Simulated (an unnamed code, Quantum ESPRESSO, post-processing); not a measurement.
# honeycomb BAs, 1 layer: capacitance across a vacuum gap, part 3 of 4

Wanted: the capacitance of honeycomb BAs, 1 layer by the effective screening medium.

Quantum ESPRESSO 7.5; plane-wave DFT, PBE, GBRV ultrasoft pseudopotentials; geometry by the unnamed code with PAW datasets.

So far. Step 3 (Self-consistent run: charge -0.0299 e): Gauss's law asks for a slope of 180.95 q/A = -0.545 eV/Å in the gap; the run gives -0.544. Step 4 (SCF with pw.x: charge -0.0149 e): The electrode's potential over the Fermi level goes from 0.973 to 2.563 eV, the far face's from 4.009 to 4.082 eV.

### Step 5. Ground state

Contents of q2.in:

```
&control
  prefix = 'q2'
  outdir = './out'
  pseudo_dir = './pseudo'
  calculation = 'scf'
  tprnfor = .true.
/
&system
  ibrav = 0
  nat = 2
  ntyp = 2
  ecutwfc = 40
  ecutrho = 200
  occupations = 'smearing'
  smearing = 'fd'
  degauss = 0.004
  assume_isolated = 'esm'
  esm_bc = 'bc3'
  tot_charge = 0.0
/
&electrons
  conv_thr = 1e-08
  mixing_beta = 0.4
  electron_maxstep = 120
  mixing_mode = 'local-TF'
  startingpot = 'file'
/
ATOMIC_SPECIES
  As  74.9216  as_pbe_v1.uspp.F.UPF
  B   10.8100  b_pbe_v1.4.uspp.F.UPF
CELL_PARAMETERS angstrom
  3.38418254300209 -0.00000000000000 0.00000000000000
  -1.69209127150104 2.93078805328363 0.00000000000000
  0.00000000000000 0.00000000000000 16.00000000000000
ATOMIC_POSITIONS crystal
  As  0.666666666667 0.333333333333 0.062499848836
  B   0.333333333333 0.666666666667 0.062500151164
K_POINTS automatic
  30 30 1 0 0 0
```

Run with:

```
> cp -r out/q1.save out/q2.save
> OMP_NUM_THREADS=1 mpirun -n 4 pw.x -nk 4 -in q2.in > q2.out
```

The log of the run:

```text
[banner, memory and clock lines left out]
Program PWSCF v.7.5 starts
[...]
Message from routine setup:
[...]
number of electrons       =         8.00
     number of Kohn-Sham states=            8
     kinetic-energy cutoff     =      40.0000  Ry
     charge density cutoff     =     200.0000  Ry
[...]
number of k points=    91  Fermi-Dirac smearing, width (Ry)=  0.0040
[...]
Dense  grid:    51131 G-vectors     FFT dimensions: (  30,  30, 144)
[...]
The initial density is read from file :
[...]
negative rho (up, down):  1.689E-04 0.000E+00
     Starting wfcs are    8 randomized atomic wfcs
[...]
negative rho (up, down):  3.015E-04 0.000E+00
[...]
estimated scf accuracy    <       0.00076941 Ry
[...]
negative rho (up, down):  2.659E-04 0.000E+00
[...]
estimated scf accuracy    <       0.00054009 Ry
[...]
negative rho (up, down):  1.662E-04 0.000E+00
[...]
estimated scf accuracy    <       0.00031625 Ry
[...]
negative rho (up, down):  9.610E-05 0.000E+00
[...]
estimated scf accuracy    <       0.00002083 Ry
[...]
negative rho (up, down):  6.123E-05 0.000E+00
[...]
estimated scf accuracy    <       0.00002436 Ry
[...]
negative rho (up, down):  4.311E-05 0.000E+00
[...]
estimated scf accuracy    <       0.00001250 Ry
[...]
negative rho (up, down):  6.283E-05 0.000E+00
[...]
estimated scf accuracy    <       0.00000322 Ry
[...]
negative rho (up, down):  1.061E-04 0.000E+00
[...]
estimated scf accuracy    <       0.00000054 Ry
[...]
negative rho (up, down):  1.514E-04 0.000E+00
[...]
estimated scf accuracy    <       0.00000503 Ry
[...]
negative rho (up, down):  1.528E-04 0.000E+00
[...]
estimated scf accuracy    <       0.00000099 Ry
[...]
negative rho (up, down):  1.640E-04 0.000E+00
[...]
estimated scf accuracy    <       0.00000003 Ry
[...]
negative rho (up, down):  1.692E-04 0.000E+00
[...]
estimated scf accuracy    <       0.00000010 Ry
[...]
negative rho (up, down):  1.694E-04 0.000E+00
[...]
estimated scf accuracy    <       0.00000005 Ry
[...]
negative rho (up, down):  1.730E-04 0.000E+00
[...]
the Fermi energy is    -4.5242 ev
!    total energy              =     -46.61005972 Ry
     estimated scf accuracy    <          1.6E-09 Ry
     smearing contrib. (-TS)   =      -0.00000058 Ry
     internal energy E=F+TS    =     -46.61005914 Ry
[...]
one-electron contribution =    -566.98904859 Ry
     hartree contribution      =     284.12647284 Ry
     xc contribution           =     -34.47825120 Ry
     ewald contribution        =     270.73076781 Ry
     convergence has been achieved in  14 iterations
     negative rho (up, down):  1.730E-04 0.000E+00
[...]
Total force =     0.000081     Total SCF correction =     0.000025
[...]
```

Numbers from this step:

* Fermi energy: -4.524 eV
* vacuum line at the lower end of the cell, over the Fermi level: 4.524 eV
* slope of the potential above: 2.12e-4 eV/Å
* vacuum line at the upper end of the cell, over the Fermi level: 4.524 eV

The run needed 14 iterations to bring the estimated error under 1e-08 Ry.

The electrode's potential over the Fermi level goes from 2.563 to 4.524 eV, the far face's from 4.082 to 4.524 eV. The neutral sheet has a gap, in which the smearing places the Fermi level.

### Step 6. Ground state: charge 0.0149 e

q3.in is the input of step 5 with these lines changed:

```diff
@@ -1,3 +1,3 @@
 &control
-  prefix = 'q2'
+  prefix = 'q3'
   outdir = './out'
@@ -18,3 +18,3 @@
   esm_bc = 'bc3'
-  tot_charge = 0.0
+  tot_charge = 0.0149
 /
```

Run with:

```
> cp -r out/q2.save out/q3.save
> OMP_NUM_THREADS=1 mpirun -n 4 pw.x -nk 4 -in q3.in > q3.out
```

The log of the run:

```text
[banner, memory and clock lines left out]
Program PWSCF v.7.5 starts
[...]
Message from routine setup:
[...]
number of electrons       =         7.99
     number of Kohn-Sham states=            8
     kinetic-energy cutoff     =      40.0000  Ry
     charge density cutoff     =     200.0000  Ry
[...]
number of k points=    91  Fermi-Dirac smearing, width (Ry)=  0.0040
[...]
Dense  grid:    51131 G-vectors     FFT dimensions: (  30,  30, 144)
[...]
The initial density is read from file :
[...]
negative rho (up, down):  1.727E-04 0.000E+00
     Starting wfcs are    8 randomized atomic wfcs
[...]
negative rho (up, down):  3.027E-04 0.000E+00
[...]
estimated scf accuracy    <       0.00072501 Ry
[...]
negative rho (up, down):  2.679E-04 0.000E+00
[...]
estimated scf accuracy    <       0.00053222 Ry
[...]
negative rho (up, down):  1.626E-04 0.000E+00
[...]
estimated scf accuracy    <       0.00033000 Ry
[...]
negative rho (up, down):  8.120E-05 0.000E+00
[...]
estimated scf accuracy    <       0.00002167 Ry
[...]
negative rho (up, down):  6.419E-05 0.000E+00
[...]
estimated scf accuracy    <       0.00001752 Ry
[...]
negative rho (up, down):  4.252E-05 0.000E+00
[...]
estimated scf accuracy    <       0.00000798 Ry
[...]
negative rho (up, down):  5.389E-05 0.000E+00
[...]
estimated scf accuracy    <       0.00000360 Ry
[...]
negative rho (up, down):  1.311E-04 0.000E+00
[...]
estimated scf accuracy    <       0.00000091 Ry
[...]
negative rho (up, down):  1.405E-04 0.000E+00
[...]
estimated scf accuracy    <       0.00000321 Ry
[...]
negative rho (up, down):  1.657E-04 0.000E+00
[...]
estimated scf accuracy    <       0.00000065 Ry
[...]
negative rho (up, down):  1.704E-04 0.000E+00
[...]
estimated scf accuracy    <       0.00000017 Ry
[...]
negative rho (up, down):  1.673E-04 0.000E+00
[...]
estimated scf accuracy    <       0.00000001 Ry
[...]
negative rho (up, down):  1.742E-04 0.000E+00
[...]
estimated scf accuracy    <       0.00000003 Ry
[...]
negative rho (up, down):  1.766E-04 0.000E+00
[...]
the Fermi energy is    -6.4966 ev
!    total energy              =     -46.60385952 Ry
     estimated scf accuracy    <          1.2E-09 Ry
     smearing contrib. (-TS)   =      -0.00010020 Ry
     internal energy E=F+TS    =     -46.60375932 Ry
[...]
one-electron contribution =    -566.09609029 Ry
     hartree contribution      =     283.23146652 Ry
     xc contribution           =     -34.46990336 Ry
     ewald contribution        =     270.73076781 Ry
     convergence has been achieved in  14 iterations
     negative rho (up, down):  1.766E-04 0.000E+00
[...]
Total force =     0.000382     Total SCF correction =     0.000064
[...]
```

Numbers from this step:

```
Fermi energy                                                   : -6.497 eV
vacuum line at the lower end of the cell, over the Fermi level : 4.968 eV
slope of the potential above                                   : 0.2712 eV/Å
vacuum line at the upper end of the cell, over the Fermi level : 6.496 eV
```

The electrode's potential over the Fermi level goes from 4.524 to 6.496 eV, the far face's from 4.524 to 4.968 eV. The neutral sheet has a gap, in which the smearing places the Fermi level.

### Step 7. Ground state: charge 0.0299 e

q4.in is the input of step 6 with these lines changed:

```diff
@@ -1,3 +1,3 @@
 &control
-  prefix = 'q3'
+  prefix = 'q4'
   outdir = './out'
@@ -18,3 +18,3 @@
   esm_bc = 'bc3'
-  tot_charge = 0.0149
+  tot_charge = 0.0299
 /
```

Run with:

```
> cp -r out/q3.save out/q4.save
> OMP_NUM_THREADS=1 mpirun -n 4 pw.x -nk 4 -in q4.in > q4.out
```

The log of the run:

```text
[banner, memory and clock lines left out]
Program PWSCF v.7.5 starts
[...]
Message from routine setup:
[...]
number of electrons       =         7.97
     number of Kohn-Sham states=            8
     kinetic-energy cutoff     =      40.0000  Ry
     charge density cutoff     =     200.0000  Ry
[...]
number of k points=    91  Fermi-Dirac smearing, width (Ry)=  0.0040
[...]
Dense  grid:    51131 G-vectors     FFT dimensions: (  30,  30, 144)
[...]
The initial density is read from file :
[...]
negative rho (up, down):  1.763E-04 0.000E+00
     Starting wfcs are    8 randomized atomic wfcs
[...]
negative rho (up, down):  3.011E-04 0.000E+00
[...]
estimated scf accuracy    <       0.00067888 Ry
[...]
negative rho (up, down):  2.689E-04 0.000E+00
[...]
estimated scf accuracy    <       0.00052110 Ry
[...]
negative rho (up, down):  1.518E-04 0.000E+00
[...]
estimated scf accuracy    <       0.00033803 Ry
[...]
negative rho (up, down):  9.058E-05 0.000E+00
[...]
estimated scf accuracy    <       0.00002300 Ry
[...]
negative rho (up, down):  6.876E-05 0.000E+00
[...]
estimated scf accuracy    <       0.00002865 Ry
[...]
negative rho (up, down):  4.481E-05 0.000E+00
[...]
estimated scf accuracy    <       0.00000743 Ry
[...]
negative rho (up, down):  7.259E-05 0.000E+00
[...]
estimated scf accuracy    <       0.00000676 Ry
[...]
negative rho (up, down):  1.052E-04 0.000E+00
[...]
estimated scf accuracy    <       0.00000098 Ry
[...]
negative rho (up, down):  1.458E-04 0.000E+00
[...]
estimated scf accuracy    <       0.00000314 Ry
[...]
negative rho (up, down):  1.568E-04 0.000E+00
[...]
estimated scf accuracy    <       0.00000177 Ry
[...]
negative rho (up, down):  1.765E-04 0.000E+00
[...]
estimated scf accuracy    <       0.00000034 Ry
[...]
negative rho (up, down):  1.706E-04 0.000E+00
[...]
estimated scf accuracy    <       0.00000009 Ry
[...]
negative rho (up, down):  1.698E-04 0.000E+00
[...]
estimated scf accuracy    <       0.00000003 Ry
[...]
negative rho (up, down):  1.721E-04 0.000E+00
[...]
estimated scf accuracy    <       0.00000025 Ry
[...]
negative rho (up, down):  1.768E-04 0.000E+00
[...]
estimated scf accuracy    <       0.00000001 Ry
[...]
negative rho (up, down):  1.799E-04 0.000E+00
[...]
the Fermi energy is    -8.1144 ev
!    total energy              =     -46.59580510 Ry
     estimated scf accuracy    <          2.7E-09 Ry
     smearing contrib. (-TS)   =      -0.00012721 Ry
     internal energy E=F+TS    =     -46.59567789 Ry
[...]
one-electron contribution =    -565.19233952 Ry
     hartree contribution      =     282.32728604 Ry
     xc contribution           =     -34.46139222 Ry
     ewald contribution        =     270.73076781 Ry
     convergence has been achieved in  16 iterations
     negative rho (up, down):  1.799E-04 0.000E+00
[...]
Total force =     0.000877     Total SCF correction =     0.000031
[...]
```

Read from the output:

- Fermi energy: -8.114 eV
- vacuum line at the lower end of the cell, over the Fermi level: 5.038 eV
- slope of the potential above: 0.5440 eV/Å
- vacuum line at the upper end of the cell, over the Fermi level: 8.113 eV

The electrode's potential over the Fermi level goes from 6.496 to 8.113 eV, the far face's from 4.968 to 5.038 eV.

### Step 8. Ground state: charge 0.0597 e

q5.in is the input of step 7 with these lines changed:

```diff
@@ -1,3 +1,3 @@
 &control
-  prefix = 'q4'
+  prefix = 'q5'
   outdir = './out'
@@ -18,3 +18,3 @@
   esm_bc = 'bc3'
-  tot_charge = 0.0299
+  tot_charge = 0.0597
 /
```

Run with:

```
> cp -r out/q4.save out/q5.save
> OMP_NUM_THREADS=1 mpirun -n 4 pw.x -nk 4 -in q5.in > q5.out
```

The log of the run:

```text
[banner, memory and clock lines left out]
Program PWSCF v.7.5 starts
[...]
Message from routine setup:
[...]
number of electrons       =         7.94
     number of Kohn-Sham states=            8
     kinetic-energy cutoff     =      40.0000  Ry
     charge density cutoff     =     200.0000  Ry
[...]
number of k points=    91  Fermi-Dirac smearing, width (Ry)=  0.0040
[...]
Dense  grid:    51131 G-vectors     FFT dimensions: (  30,  30, 144)
[...]
The initial density is read from file :
[...]
negative rho (up, down):  1.793E-04 0.000E+00
     Starting wfcs are    8 randomized atomic wfcs
[...]
negative rho (up, down):  2.675E-04 0.000E+00
[...]
estimated scf accuracy    <       0.00238520 Ry
[...]
negative rho (up, down):  3.405E-04 0.000E+00
[...]
estimated scf accuracy    <       0.00191997 Ry
[...]
negative rho (up, down):  3.946E-04 0.000E+00
[...]
estimated scf accuracy    <       0.00059158 Ry
[...]
negative rho (up, down):  1.824E-04 0.000E+00
[...]
estimated scf accuracy    <       0.00008853 Ry
[...]
negative rho (up, down):  9.701E-05 0.000E+00
[...]
estimated scf accuracy    <       0.00003353 Ry
[...]
negative rho (up, down):  1.354E-05 0.000E+00
[...]
estimated scf accuracy    <       0.00002688 Ry
[...]
negative rho (up, down):  1.314E-05 0.000E+00
[...]
estimated scf accuracy    <       0.00001643 Ry
[...]
negative rho (up, down):  4.816E-05 0.000E+00
[...]
estimated scf accuracy    <       0.00000464 Ry
[...]
negative rho (up, down):  1.526E-04 0.000E+00
[...]
estimated scf accuracy    <       0.00000977 Ry
[...]
negative rho (up, down):  1.842E-04 0.000E+00
[...]
estimated scf accuracy    <       0.00000988 Ry
[...]
negative rho (up, down):  1.748E-04 0.000E+00
[...]
estimated scf accuracy    <       0.00000037 Ry
[...]
negative rho (up, down):  1.697E-04 0.000E+00
[...]
estimated scf accuracy    <       0.00000020 Ry
[...]
negative rho (up, down):  1.821E-04 0.000E+00
[...]
estimated scf accuracy    <       0.00000016 Ry
[...]
negative rho (up, down):  1.841E-04 0.000E+00
[...]
estimated scf accuracy    <       0.00000006 Ry
[...]
negative rho (up, down):  1.857E-04 0.000E+00
[...]
the Fermi energy is   -11.3085 ev
!    total energy              =     -46.57452611 Ry
     estimated scf accuracy    <          7.8E-09 Ry
     smearing contrib. (-TS)   =      -0.00018887 Ry
     internal energy E=F+TS    =     -46.57433723 Ry
[...]
one-electron contribution =    -563.38377734 Ry
     hartree contribution      =     280.52290207 Ry
     xc contribution           =     -34.44422977 Ry
     ewald contribution        =     270.73076781 Ry
     convergence has been achieved in  15 iterations
     negative rho (up, down):  1.857E-04 0.000E+00
[...]
Total force =     0.002130     Total SCF correction =     0.000250
[...]
```

Read from the output:

| Quantity | Value |
| --- | --- |
| Fermi energy | -11.31 eV |
| vacuum line at the lower end of the cell, over the Fermi level | 5.134 eV |
| slope of the potential above | 1.086 eV/Å |
| vacuum line at the upper end of the cell, over the Fermi level | 11.31 eV |

The electrode's potential over the Fermi level goes from 8.113 to 11.306 eV, the far face's from 5.038 to 5.134 eV.

Gauss's law asks for a slope of 180.95 q/A = 1.089 eV/Å in the gap; the run gives 1.086.

Each curve counts from the Fermi level of its own run.

The runs together. Table of potential energy by z:

| z (Å) | potential at -0.0299 e (eV) | potential at -0.0149 e (eV) | potential at 0 e (eV) | potential at 0.0149 e (eV) | potential at 0.0299 e (eV) | potential at 0.0597 e (eV) |
| --- | --- | --- | --- | --- | --- | --- |
| -8 | 4.01 | 4.08 | 4.52 | 4.97 | 5.04 | 5.13 |
| -7 | 4.01 | 4.08 | 4.52 | 4.97 | 5.04 | 5.13 |
| -6 | 4.01 | 4.08 | 4.52 | 4.97 | 5.04 | 5.13 |
| -5 | 4.01 | 4.08 | 4.53 | 4.97 | 5.04 | 5.13 |
| -4 | 4.01 | 4.08 | 4.52 | 4.97 | 5.04 | 5.13 |
| -3 | 4.01 | 4.08 | 4.52 | 4.97 | 5.04 | 5.13 |
| -2 | 4.00 | 4.07 | 4.51 | 4.96 | 5.03 | 5.12 |
| -1 | 3.80 | 3.87 | 4.31 | 4.76 | 4.82 | 4.92 |
| 0 | 0.200 | 0.265 | 0.699 | 1.14 | 1.20 | 1.28 |
| 1 | 20.2 | 20.3 | 20.7 | 21.2 | 21.3 | 21.4 |
| 2 | 0.146 | 0.236 | 0.699 | 1.17 | 1.26 | 1.42 |
| 3 | 3.44 | 3.69 | 4.31 | 4.95 | 5.21 | 5.72 |
| 4 | 3.14 | 3.64 | 4.51 | 5.40 | 5.93 | 6.95 |
| 5 | 2.61 | 3.38 | 4.52 | 5.68 | 6.48 | 8.04 |
| 6 | 2.06 | 3.11 | 4.52 | 5.95 | 7.02 | 9.13 |
| 7 | 1.52 | 2.83 | 4.52 | 6.23 | 7.57 | 10.2 |

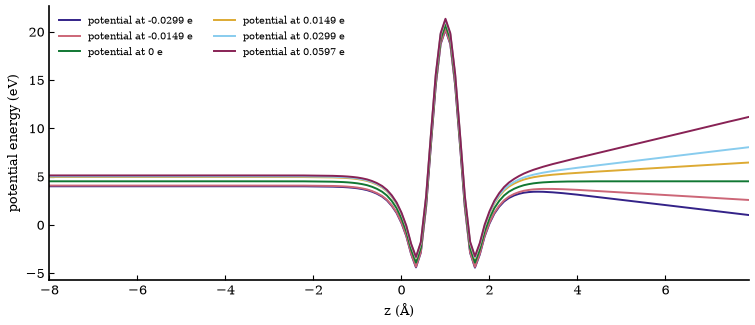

Potential energy against z.

### Step 9. Potential against charge, and the capacitance

The electrode's potential less the Fermi level by charge of the slab:

```
charge of the slab (1e13 e/cm²)  electrode's potential less the Fermi level (eV)
                          -3.01                                            0.973
                          -1.50                                             2.56
                           0.00                                             4.52
                           1.50                                             6.50
                           3.01                                             8.11
                           6.02                                             11.3
```

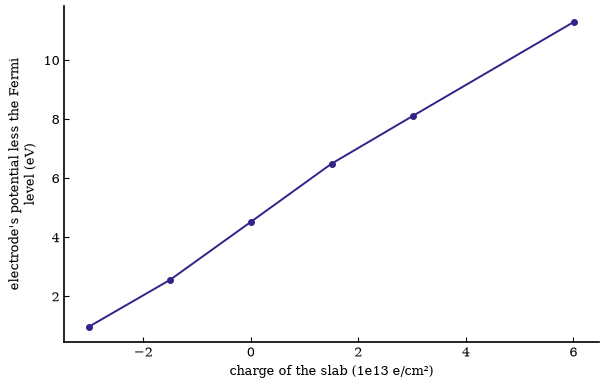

Electrode's potential less the Fermi level against charge of the slab.

Slopes between neighbouring charges; a slope that includes zero charge spans the gap. Differential capacitance against charge of the slab:

```csv
charge of the slab (1e13 e/cm²),differential capacitance (μF/cm²)
-2.26,1.52
-0.75,1.23
0.75,1.22
2.26,1.50
4.52,1.51
```

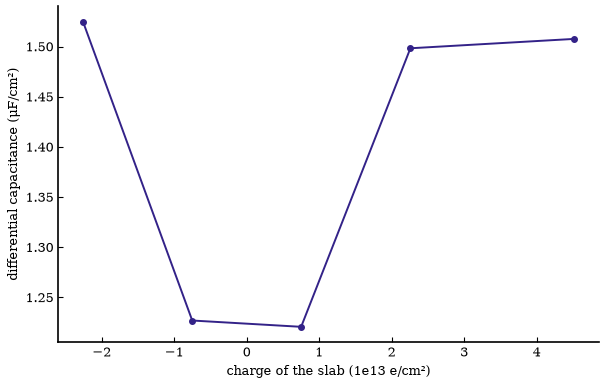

Differential capacitance against charge of the slab.

[end of part 3 of 4]

[Logs are printed without paths, hosts, clocks, repeated set-up lines and the standing remarks that a program may print on its own settings, such as how far it seeks lower states.]

[Hosts, paths, dates, database ids (printed as entryN), source tags and the programs' standing remarks are cut or masked in the printed files.]

[Maps of the electrostatic potential energy from the unnamed code leave out the sawtooth potential of an applied field or a dipole correction, so their vacuum need not be flat; planar profiles and work functions include it.]
